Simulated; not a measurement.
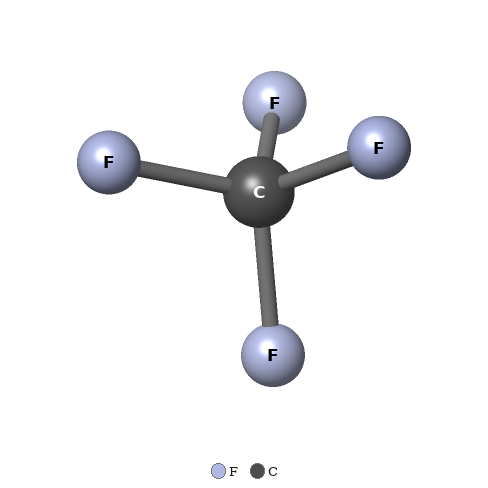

Every bond is drawn as one stick, whatever its order.

The computed structure is the end point of a PBE0-D4/def2-TZVP optimisation.

> Give the formula.

CF4, 5 atoms: 1 carbon and 4 fluorine.

> How many sets of symmetry-equivalent atoms are there?

2: 4 F, 1 C.

> How many bonds of each kind are drawn?

4 C–F. Sticks follow a distance rule.

> What is the point group of this geometry?

Td.

Cost: the PBE0-D4/def2-TZVP relaxation behind this took 8.5 s of wall time on one NVIDIA H100 GPU, with 4 threads of AMD EPYC 7R13. Shared host and GPU; development build.
